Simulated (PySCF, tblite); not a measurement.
# C2H6Mn (sextet): changes of charge, part 2 of 3

tblite 0.8.0 and PySCF 2.14.0. Atoms count from 0. The steps go on from the part before.

## (8) Vibrational analysis with GFN2-xTB

The job: settings as JSON, then the geometry in Å.

```
{"job": {"kind": "ir", "xc": "GFN2-xTB", "basis": "xTB"}, "charge": 1, "multiplicity": 5}
Mn    -0.451719    -1.191010    -0.067335
C      0.020675    -0.009432     1.377394
H      0.344150     1.030768     1.382999
H      0.836359    -0.639768     1.813495
H     -0.909877    -0.097981     1.984904
C      0.002093     0.127234    -1.395131
H     -0.924289     0.075880    -2.013001
H      0.833902    -0.441384    -1.882803
H      0.303803     1.169640    -1.301455
```

Log:

```text
mode    cm-1     km/mol
  1      37.8     13.14
  2      53.8      1.49
  3     194.9      2.63
  4     380.6     69.50
  5     413.5      0.07
  6     485.9     53.27
  7     486.6     70.32
  8     582.2      0.06
  9     614.8     12.85
 10    1101.6     13.68
 11    1123.2    103.62
 12    1299.2     10.81
 13    1307.7     28.11
 14    1358.3      0.04
 15    1370.6     68.57
 16    2691.8     28.06
 17    2696.0      0.84
 18    2744.8     29.63
 19    2760.1      0.31
 20    3020.2     14.06
 21    3025.8     43.66
ZPE 165.977  H(298)-E 185.763  G(298)-E 85.162 kJ/mol  S 337.42 J/(mol K)
```

Which atoms move in the most intense modes:

| cm⁻¹ | km/mol | atoms |
| --- | --- | --- |
| 381 | 69.5 | H7 19 %, H4 19 %, H3 18 %, H6 17 % |
| 486 | 53.3 | C5 34 %, H6 22 %, H7 18 %, H8 11 % |
| 487 | 70.3 | C1 32 %, H4 22 %, H3 20 %, H2 12 % |
| 1123 | 103.6 | H3 15 %, H4 15 %, H7 14 %, H6 14 % |
| 1308 | 28.1 | H3 22 %, H4 20 %, H7 20 %, H6 17 % |
| 1371 | 68.6 | H8 30 %, H2 28 %, H6 10 % |
| 2745 | 29.6 | H4 50 %, H6 42 % |
| 3026 | 43.7 | H8 56 %, H2 37 % |

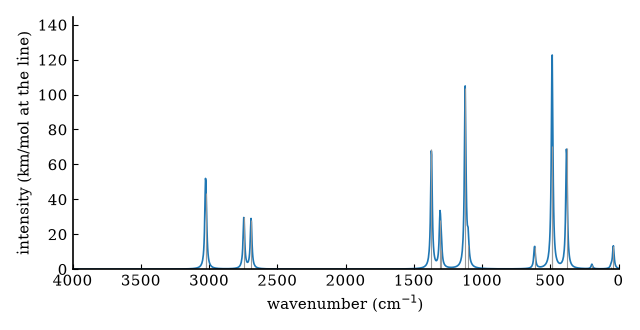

The infrared spectrum from these modes, unscaled. Lines are broadened to a width of 14 cm⁻¹ (Lorentzian).

## (9) Optimising the geometry at PBE-D3(BJ)/def2-SVP

This step treats C₂H₆Mn+ (quintet).

Settings changed since step 8:

```diff
@@ -1,2 +1,2 @@
-{"job": {"kind": "ir", "xc": "GFN2-xTB", "basis": "xTB"}, "charge": 1, "multiplicity": 5}
+{"job": {"xc": "PBE", "basis": "def2-SVP", "d3": "d3bj", "grid": 1, "kind": "geom"}, "charge": 1, "multiplicity": 5}
 Mn    -0.451719    -1.191010    -0.067335
```

Log:

```text
step   0  E = -1229.96442726  max force = 0.014415
step   1  E = -1229.97049067  max force = 0.003890
step   2  E = -1229.97108709  max force = 0.004316
step   3  E = -1229.97145695  max force = 0.003096
step   4  E = -1229.97150707  max force = 0.001245
step   5  E = -1229.97151656  max force = 0.000542
step   6  E = -1229.97152535  max force = 0.001313
step   7  E = -1229.97156491  max force = 0.004852
step   8  E = -1229.97188012  max force = 0.013756
step   9  E = -1229.97215936  max force = 0.014442
step  10  E = -1229.97248487  max force = 0.004510
step  11  E = -1229.97298522  max force = 0.002625
step  12  E = -1229.97310143  max force = 0.002603
step  13  E = -1229.97314443  max force = 0.000411
step  14  E = -1229.97314983  max force = 0.000200
optimisation converged
```

Wall time 100 s (1 thread of Arm Neoverse V2, shared host).

Relaxation path:

| step | energy from step 0 (eV) | largest force component (eV/Å) |
| --- | --- | --- |
| 0 | 0.0000 | 0.7412 |
| 1 | -0.1650 | 0.2000 |
| 2 | -0.1812 | 0.2219 |
| 3 | -0.1913 | 0.1592 |
| 4 | -0.1927 | 0.0640 |
| 5 | -0.1929 | 0.0279 |
| 6 | -0.1931 | 0.0675 |
| 7 | -0.1942 | 0.2495 |
| 8 | -0.2028 | 0.7074 |
| 9 | -0.2104 | 0.7426 |
| 10 | -0.2193 | 0.2319 |
| 11 | -0.2329 | 0.1350 |
| 12 | -0.2360 | 0.1339 |
| 13 | -0.2372 | 0.0211 |
| 14 | -0.2374 | 0.0103 |

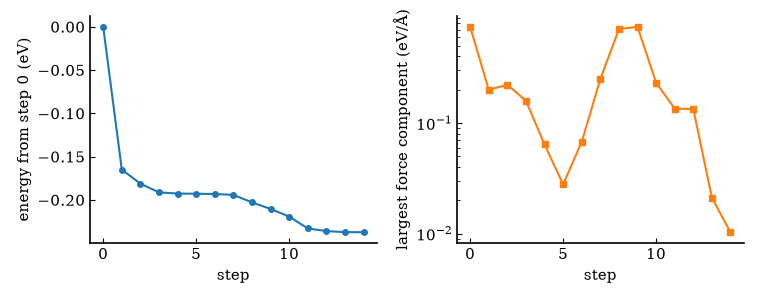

Energy and force, step by step.

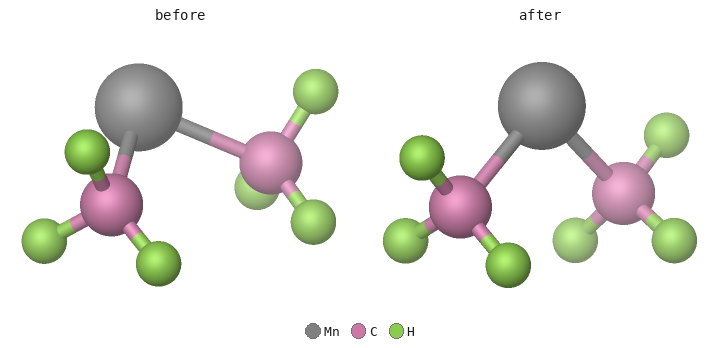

The geometry before (left) and after (right).

Close pairs (by a distance rule), those that changed most:

| bond | before (Å) | after (Å) | change (Å) |
| --- | --- | --- | --- |
| Mn0–C1 | 1.925 | 1.946 | +0.020 |
| Mn0–C5 | 1.925 | 1.945 | +0.020 |
| C5–H8 | 1.089 | 1.109 | +0.020 |
| C1–H2 | 1.089 | 1.108 | +0.019 |
| C5–H7 | 1.119 | 1.109 | -0.011 |
| C1–H3 | 1.119 | 1.109 | -0.010 |
| C5–H6 | 1.115 | 1.118 | +0.003 |
| C1–H4 | 1.115 | 1.118 | +0.003 |

The next job starts from the end point, and lists it.

| at the end point | value |
| --- | --- |
| rotational constants (GHz, main isotopes) | 13.258, 6.606, 4.687 |
| ⟨S²⟩ | 6.103 |

## (10) Single point (C2H6Mn (sextet)): B3LYP-D3(BJ)/ma-def2-SVP

Geometry: PBE-D3(BJ)/def2-SVP, that of another charge or spin state.

The job: settings as JSON, then the geometry in Å.

```
{"job": {"kind": "sp", "xc": "B3LYP", "basis": "ma-def2-SVP", "d3": "d3bj", "grid": 2}, "charge": 0, "multiplicity": 6}
Mn    -1.082094    -0.533451    -0.208385
C     -0.198433    -0.071427     1.462361
H      0.093727     0.997134     1.484859
H      0.672147    -0.740307     1.621447
H     -1.025568    -0.287835     2.182527
C      0.250670     0.095983    -1.477548
H     -0.222494    -0.233145    -2.435395
H      1.226290    -0.403530    -1.310588
H      0.339613     1.199793    -1.420796
```

Log:

```text
coarse grid: 32648 points
cycle   1  E = -1220.7903473105  dE =  8.499e+00  |g| = 2.763e+00  |ddm| = 4.423e+01
cycle   2  E = -1192.0922104079  dE =  2.870e+01  |g| = 5.404e+00  |ddm| = 4.590e+01
cycle   3  E = -1218.8499515529  dE = -2.676e+01  |g| = 4.202e+00  |ddm| = 2.700e+01
cycle   4  E = -1221.0380592518  dE = -2.188e+00  |g| = 4.014e+00  |ddm| = 8.945e-01
cycle   5  E = -1220.3843167755  dE =  6.537e-01  |g| = 4.095e+00  |ddm| = 7.457e-01
cycle   6  E = -1220.3858308557  dE = -1.514e-03  |g| = 4.095e+00  |ddm| = 5.563e-01
cycle   7  E = -1220.4066755166  dE = -2.084e-02  |g| = 4.092e+00  |ddm| = 1.571e-01
cycle   8  E = -1220.3972550881  dE =  9.420e-03  |g| = 4.093e+00  |ddm| = 1.539e-01
cycle   9  E = -1220.3651024634  dE =  3.215e-02  |g| = 4.097e+00  |ddm| = 2.862e-01
cycle  10  E = -1140.3119144821  dE =  8.005e+01  |g| = 6.430e+00  |ddm| = 3.588e+01
cycle  11  E = -1220.0367825551  dE = -7.972e+01  |g| = 4.169e+00  |ddm| = 3.573e+01
...
cycle  57  E = -1230.5840167886  dE = -9.190e-04  |g| = 1.964e-02  |ddm| = 8.428e-02
cycle  58  E = -1230.5843238830  dE = -3.071e-04  |g| = 7.820e-03  |ddm| = 4.584e-02
cycle  59  E = -1230.5843822128  dE = -5.833e-05  |g| = 3.457e-03  |ddm| = 2.391e-02
cycle  60  E = -1230.5843959713  dE = -1.376e-05  |g| = 7.167e-04  |ddm| = 1.433e-02
cycle  61  E = -1230.5843972336  dE = -1.262e-06  |g| = 3.067e-04  |ddm| = 4.279e-03
cycle  62  E = -1230.5843977292  dE = -4.956e-07  |g| = 2.621e-04  |ddm| = 2.681e-03
cycle  63  E = -1230.5843981672  dE = -4.380e-07  |g| = 1.256e-04  |ddm| = 3.584e-03
cycle  64  E = -1230.5843982615  dE = -9.428e-08  |g| = 7.250e-05  |ddm| = 1.773e-03
cycle  65  E = -1230.5843982852  dE = -2.378e-08  |g| = 2.178e-05  |ddm| = 1.129e-03
cycle  66  E = -1230.5843982861  dE = -9.009e-10  |g| = 8.337e-06  |ddm| = 1.368e-04
converged SCF energy = -1230.5843982861
```

Run time: 75 s. Hardware: 1 thread of Arm Neoverse V2, shared host.

## (11) Single point (C₂H₆Mn+ (quintet)): B3LYP-D3(BJ)/ma-def2-SVP

Geometry: PBE-D3(BJ)/def2-SVP.

Settings changed since step 10:

```diff
@@ -1,2 +1,2 @@
-{"job": {"kind": "sp", "xc": "B3LYP", "basis": "ma-def2-SVP", "d3": "d3bj", "grid": 2}, "charge": 0, "multiplicity": 6}
+{"job": {"kind": "sp", "xc": "B3LYP", "basis": "ma-def2-SVP", "d3": "d3bj", "grid": 2}, "charge": 1, "multiplicity": 5}
 Mn    -1.082094    -0.533451    -0.208385
```

Log:

```text
coarse grid: 32648 points
cycle   1  E = -1220.4190533396  dE =  8.870e+00  |g| = 2.764e+00  |ddm| = 4.422e+01
cycle   2  E = -1194.1491872339  dE =  2.627e+01  |g| = 5.154e+00  |ddm| = 4.578e+01
cycle   3  E = -1219.2329352874  dE = -2.508e+01  |g| = 4.193e+00  |ddm| = 2.703e+01
cycle   4  E = -1220.6132961837  dE = -1.380e+00  |g| = 4.075e+00  |ddm| = 9.362e-01
cycle   5  E = -1220.0696308526  dE =  5.437e-01  |g| = 4.136e+00  |ddm| = 4.663e-01
cycle   6  E = -1220.0682179522  dE =  1.413e-03  |g| = 4.135e+00  |ddm| = 3.229e-01
cycle   7  E = -1220.0580819557  dE =  1.014e-02  |g| = 4.135e+00  |ddm| = 7.321e-02
cycle   8  E = -1220.0839658573  dE = -2.588e-02  |g| = 4.132e+00  |ddm| = 5.591e-01
cycle   9  E = -1220.0822457453  dE =  1.720e-03  |g| = 4.133e+00  |ddm| = 2.066e-01
cycle  10  E = -1140.9288729475  dE =  7.915e+01  |g| = 7.013e+00  |ddm| = 2.078e+01
cycle  11  E = -1230.1187067529  dE = -8.919e+01  |g| = 5.974e-01  |ddm| = 2.171e+01
cycle  12  E = -1230.1395555698  dE = -2.085e-02  |g| = 6.719e-01  |ddm| = 1.130e+00
cycle  13  E = -1230.3476011732  dE = -2.080e-01  |g| = 6.565e-02  |ddm| = 5.699e-01
cycle  14  E = -1230.3550673845  dE = -7.466e-03  |g| = 4.772e-02  |ddm| = 1.780e-01
cycle  15  E = -1230.3569732144  dE = -1.906e-03  |g| = 3.209e-02  |ddm| = 8.063e-02
cycle  16  E = -1230.3590595605  dE = -2.086e-03  |g| = 1.239e-02  |ddm| = 1.392e-01
cycle  17  E = -1230.3593750333  dE = -3.155e-04  |g| = 8.109e-03  |ddm| = 5.866e-02
cycle  18  E = -1230.3594202910  dE = -4.526e-05  |g| = 2.545e-03  |ddm| = 1.213e-02
cycle  19  E = -1230.3594373748  dE = -1.708e-05  |g| = 1.018e-03  |ddm| = 1.257e-02
cycle  20  E = -1230.3594389491  dE = -1.574e-06  |g| = 2.737e-04  |ddm| = 4.317e-03
final grid: 67904 points
cycle  21  E = -1230.3594234298  dE =  1.176e-07  |g| = 5.969e-04  |ddm| = 1.429e-03
cycle  22  E = -1230.3594224366  dE =  9.932e-07  |g| = 1.569e-03  |ddm| = 2.743e-03
cycle  23  E = -1230.3594236050  dE = -1.168e-06  |g| = 8.681e-05  |ddm| = 2.092e-03
cycle  24  E = -1230.3594236089  dE = -3.879e-09  |g| = 1.398e-05  |ddm| = 1.218e-04
converged SCF energy = -1230.3594236089
```

It took 59 s on 1 thread of Arm Neoverse V2, shared host.

## (12) Single point (C2H6Mn (sextet)): B3LYP-D3(BJ)/ma-def2-SVP in N,N-dimethylformamide

Geometry: PBE-D3(BJ)/def2-SVP.

The job: settings as JSON, then the geometry in Å.

```
{"job": {"kind": "sp", "xc": "B3LYP", "basis": "ma-def2-SVP", "d3": "d3bj", "grid": 2, "solvent": "N,N-dimethylformamide"}, "charge": 0, "multiplicity": 6}
Mn    -0.392910    -0.185946    -0.015480
C     -0.014251    -0.110707     2.005883
H      0.130820     0.937660     2.352815
H      0.919735    -0.659348     2.266184
H     -0.824334    -0.549040     2.631280
C     -0.015029     0.097451    -2.017737
H     -0.825162    -0.273906    -2.685090
H      0.919626    -0.420345    -2.333161
H      0.129480     1.176141    -2.255268
```

Log:

```text
final grid: 67904 points
cycle   1  E = -1230.6359296799  dE = -6.414e-04  |g| = 1.333e-02  |ddm| = 2.266e-01
cycle   2  E = -1230.6358655956  dE =  6.408e-05  |g| = 1.940e-02  |ddm| = 9.344e-02
cycle   3  E = -1230.6360468961  dE = -1.813e-04  |g| = 1.556e-03  |ddm| = 4.393e-02
cycle   4  E = -1230.6360483869  dE = -1.491e-06  |g| = 4.262e-04  |ddm| = 4.837e-03
cycle   5  E = -1230.6360485502  dE = -1.633e-07  |g| = 2.822e-04  |ddm| = 1.650e-03
cycle   6  E = -1230.6360485999  dE = -4.979e-08  |g| = 3.900e-05  |ddm| = 5.450e-04
cycle   7  E = -1230.6360486015  dE = -1.563e-09  |g| = 9.728e-06  |ddm| = 1.539e-04
converged SCF energy = -1230.6360486015
```

Wall time 3.9 s (1 thread of Arm Neoverse V2, shared host).

## (13) Single point (C₂H₆Mn+ (quintet)): B3LYP-D3(BJ)/ma-def2-SVP in N,N-dimethylformamide

Geometry: PBE-D3(BJ)/def2-SVP.

The job: settings as JSON, then the geometry in Å.

```
{"job": {"kind": "sp", "xc": "B3LYP", "basis": "ma-def2-SVP", "d3": "d3bj", "grid": 2, "solvent": "N,N-dimethylformamide"}, "charge": 1, "multiplicity": 5}
Mn    -1.082094    -0.533451    -0.208385
C     -0.198433    -0.071427     1.462361
H      0.093727     0.997134     1.484859
H      0.672147    -0.740307     1.621447
H     -1.025568    -0.287835     2.182527
C      0.250670     0.095983    -1.477548
H     -0.222494    -0.233145    -2.435395
H      1.226290    -0.403530    -1.310588
H      0.339613     1.199793    -1.420796
```

Log:

```text
final grid: 67904 points
cycle   1  E = -1230.4562683342  dE = -4.854e-04  |g| = 5.280e-02  |ddm| = 2.240e-01
cycle   2  E = -1230.4492206409  dE =  7.048e-03  |g| = 1.353e-01  |ddm| = 2.742e-01
cycle   3  E = -1230.4576831723  dE = -8.463e-03  |g| = 3.702e-03  |ddm| = 1.784e-01
cycle   4  E = -1230.4576909443  dE = -7.772e-06  |g| = 1.162e-03  |ddm| = 1.151e-02
cycle   5  E = -1230.4576917604  dE = -8.160e-07  |g| = 4.644e-04  |ddm| = 2.554e-03
cycle   6  E = -1230.4576918986  dE = -1.383e-07  |g| = 5.016e-05  |ddm| = 1.199e-03
cycle   7  E = -1230.4576919028  dE = -4.182e-09  |g| = 2.619e-05  |ddm| = 3.692e-04
converged SCF energy = -1230.4576919028
```

It took 3.9 s on 1 thread of Arm Neoverse V2, shared host.

## (14) Single point (C₂H₆Mn (sextet)): B3LYP-D3(BJ)/ma-def2-SVP in tetrahydrofuran

Geometry: PBE-D3(BJ)/def2-SVP.

The job: settings as JSON, then the geometry in Å.

```
{"job": {"kind": "sp", "xc": "B3LYP", "basis": "ma-def2-SVP", "d3": "d3bj", "grid": 2, "solvent": "tetrahydrofuran"}, "charge": 0, "multiplicity": 6}
Mn    -0.392910    -0.185946    -0.015480
C     -0.014251    -0.110707     2.005883
H      0.130820     0.937660     2.352815
H      0.919735    -0.659348     2.266184
H     -0.824334    -0.549040     2.631280
C     -0.015029     0.097451    -2.017737
H     -0.825162    -0.273906    -2.685090
H      0.919626    -0.420345    -2.333161
H      0.129480     1.176141    -2.255268
```

Log:

```text
final grid: 67904 points
cycle   1  E = -1230.6350467882  dE = -4.422e-04  |g| = 1.168e-02  |ddm| = 1.919e-01
cycle   2  E = -1230.6349946312  dE =  5.216e-05  |g| = 1.701e-02  |ddm| = 8.171e-02
cycle   3  E = -1230.6351347551  dE = -1.401e-04  |g| = 1.442e-03  |ddm| = 3.931e-02
cycle   4  E = -1230.6351359068  dE = -1.152e-06  |g| = 3.583e-04  |ddm| = 3.994e-03
cycle   5  E = -1230.6351360080  dE = -1.012e-07  |g| = 2.308e-04  |ddm| = 1.172e-03
cycle   6  E = -1230.6351360415  dE = -3.342e-08  |g| = 3.476e-05  |ddm| = 4.330e-04
cycle   7  E = -1230.6351360427  dE = -1.200e-09  |g| = 8.963e-06  |ddm| = 1.357e-04
converged SCF energy = -1230.6351360427
```

Wall time 3.9 s (1 thread of Arm Neoverse V2, shared host).

## (15) Single point (C2H6Mn+ (quintet)): B3LYP-D3(BJ)/ma-def2-SVP in tetrahydrofuran

Geometry: PBE-D3(BJ)/def2-SVP.

The job: settings as JSON, then the geometry in Å.

```
{"job": {"kind": "sp", "xc": "B3LYP", "basis": "ma-def2-SVP", "d3": "d3bj", "grid": 2, "solvent": "tetrahydrofuran"}, "charge": 1, "multiplicity": 5}
Mn    -1.082094    -0.533451    -0.208385
C     -0.198433    -0.071427     1.462361
H      0.093727     0.997134     1.484859
H      0.672147    -0.740307     1.621447
H     -1.025568    -0.287835     2.182527
C      0.250670     0.095983    -1.477548
H     -0.222494    -0.233145    -2.435395
H      1.226290    -0.403530    -1.310588
H      0.339613     1.199793    -1.420796
```

Log:

```text
final grid: 67904 points
cycle   1  E = -1230.4452478359  dE = -2.678e-04  |g| = 4.571e-02  |ddm| = 1.913e-01
cycle   2  E = -1230.4398088982  dE =  5.439e-03  |g| = 1.185e-01  |ddm| = 2.463e-01
cycle   3  E = -1230.4463181050  dE = -6.509e-03  |g| = 3.512e-03  |ddm| = 1.578e-01
cycle   4  E = -1230.4463250740  dE = -6.969e-06  |g| = 1.040e-03  |ddm| = 1.047e-02
cycle   5  E = -1230.4463257023  dE = -6.283e-07  |g| = 3.771e-04  |ddm| = 2.066e-03
cycle   6  E = -1230.4463257926  dE = -9.033e-08  |g| = 4.364e-05  |ddm| = 9.692e-04
cycle   7  E = -1230.4463257963  dE = -3.683e-09  |g| = 1.395e-05  |ddm| = 3.045e-04
converged SCF energy = -1230.4463257963
```

Run time: 3.8 s. Hardware: 1 thread of Arm Neoverse V2, shared host.

## (16) Single point (C₂H₆Mn+): B3LYP-D3(BJ)/ma-def2-SVP

Geometry: PBE-D3(BJ)/def2-SVP, that of another charge or spin state.

The job: settings as JSON, then the geometry in Å.

```
{"job": {"kind": "sp", "xc": "B3LYP", "basis": "ma-def2-SVP", "d3": "d3bj", "grid": 2}, "charge": 1, "multiplicity": 7}
Mn    -0.392910    -0.185946    -0.015480
C     -0.014251    -0.110707     2.005883
H      0.130820     0.937660     2.352815
H      0.919735    -0.659348     2.266184
H     -0.824334    -0.549040     2.631280
C     -0.015029     0.097451    -2.017737
H     -0.825162    -0.273906    -2.685090
H      0.919626    -0.420345    -2.333161
H      0.129480     1.176141    -2.255268
```

Log:

```text
coarse grid: 32648 points
cycle   1  E = -1219.8346081408  dE =  9.374e+00  |g| = 2.753e+00  |ddm| = 3.595e+01
cycle   2  E = -1193.4395736819  dE =  2.640e+01  |g| = 4.965e+00  |ddm| = 4.042e+01
cycle   3  E = -1219.5137535639  dE = -2.607e+01  |g| = 4.054e+00  |ddm| = 2.294e+01
cycle   4  E = -1220.9150796574  dE = -1.401e+00  |g| = 3.917e+00  |ddm| = 7.554e-01
cycle   5  E = -1220.2630191325  dE =  6.521e-01  |g| = 4.000e+00  |ddm| = 4.028e-01
cycle   6  E = -1219.6664254415  dE =  5.966e-01  |g| = 4.053e+00  |ddm| = 4.176e-01
cycle   7  E = -1219.5274603792  dE =  1.390e-01  |g| = 4.064e+00  |ddm| = 8.620e-02
cycle   8  E = -1220.0996342571  dE = -5.722e-01  |g| = 4.029e+00  |ddm| = 3.397e-01
cycle   9  E = -1220.1195209649  dE = -1.989e-02  |g| = 4.028e+00  |ddm| = 5.900e-02
cycle  10  E = -1215.0873045351  dE =  5.032e+00  |g| = 4.472e+00  |ddm| = 1.113e+01
cycle  11  E = -1224.5070776507  dE = -9.420e+00  |g| = 2.810e+00  |ddm| = 9.966e+00
cycle  12  E = -1221.3108241435  dE =  3.196e+00  |g| = 4.044e+00  |ddm| = 1.074e+01
cycle  13  E = -1220.5680124865  dE =  7.428e-01  |g| = 4.027e+00  |ddm| = 1.496e+00
cycle  14  E = -1220.8262919595  dE = -2.583e-01  |g| = 3.990e+00  |ddm| = 2.319e-01
cycle  15  E = -1221.1701664263  dE = -3.439e-01  |g| = 3.987e+00  |ddm| = 2.620e-01
cycle  16  E = -1220.5245051024  dE =  6.457e-01  |g| = 4.011e+00  |ddm| = 8.283e-01
cycle  17  E = -1221.2024950652  dE = -6.780e-01  |g| = 3.932e+00  |ddm| = 1.449e+00
cycle  18  E = -1221.3325271045  dE = -1.300e-01  |g| = 3.914e+00  |ddm| = 9.144e-02
cycle  19  E = -1225.0663224226  dE = -3.734e+00  |g| = 3.243e+00  |ddm| = 1.365e+00
cycle  20  E = -1205.0766113747  dE =  1.999e+01  |g| = 4.695e+00  |ddm| = 4.901e+01
cycle  21  E = -1228.9569241593  dE = -2.388e+01  |g| = 1.555e+00  |ddm| = 4.711e+01
cycle  22  E = -1229.8422084209  dE = -8.853e-01  |g| = 8.658e-01  |ddm| = 3.578e+00
cycle  23  E = -1230.2659768777  dE = -4.238e-01  |g| = 2.594e-01  |ddm| = 8.362e-01
cycle  24  E = -1230.3094796348  dE = -4.350e-02  |g| = 9.563e-02  |ddm| = 8.253e-01
cycle  25  E = -1230.3144612020  dE = -4.982e-03  |g| = 2.603e-02  |ddm| = 1.786e-01
cycle  26  E = -1230.3148399433  dE = -3.787e-04  |g| = 1.039e-02  |ddm| = 4.731e-02
cycle  27  E = -1230.3149081274  dE = -6.818e-05  |g| = 3.830e-03  |ddm| = 1.681e-02
cycle  28  E = -1230.3149177776  dE = -9.650e-06  |g| = 2.262e-03  |ddm| = 9.297e-03
final grid: 67904 points
cycle  29  E = -1230.3148989788  dE =  1.544e-05  |g| = 5.369e-03  |ddm| = 9.104e-03
cycle  30  E = -1230.3147745210  dE =  1.245e-04  |g| = 1.516e-02  |ddm| = 2.420e-02
cycle  31  E = -1230.3149181933  dE = -1.437e-04  |g| = 4.759e-04  |ddm| = 1.718e-02
cycle  32  E = -1230.3149182895  dE = -9.619e-08  |g| = 2.971e-04  |ddm| = 8.020e-04
cycle  33  E = -1230.3149183591  dE = -6.963e-08  |g| = 1.068e-04  |ddm| = 6.185e-04
cycle  34  E = -1230.3149183705  dE = -1.139e-08  |g| = 1.305e-05  |ddm| = 3.767e-04
cycle  35  E = -1230.3149183706  dE = -1.223e-10  |g| = 4.546e-06  |ddm| = 3.055e-05
converged SCF energy = -1230.3149183706
```

Wall time 61 s (1 thread of Arm Neoverse V2, shared host).

(Continued in part 3 of 3.)
